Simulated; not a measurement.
```yaml
crystal:
  periodic: [false, false, false]
  atoms:
    - {symbol: Ga, position_ang: [-0.808563, 0.397724, -1.194694]}
    - {symbol: S, position_ang: [-0.019419, -1.258127, -2.001100]}
    - {symbol: H, position_ang: [-1.412505, 1.664993, -0.577474]}
basis:
  gaussian: {orbitals: def2-TZVPP}
correlation: {method: ccsd_t}
```

What structure does this define?

Formula GaHS. The point group is C∞v. All atoms lie on one line. Coordination: 1 Ga linear.

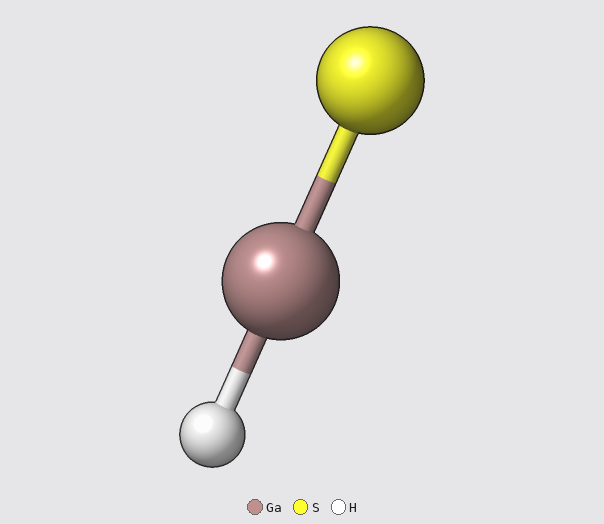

Simulated data, not a measurement (program: the program).

Timing: the CCSD(T)/def2-TZVPP run behind this (3 atoms in its input) took 2.8 s of wall time on 2 threads (processor not recorded). The program was a development build.
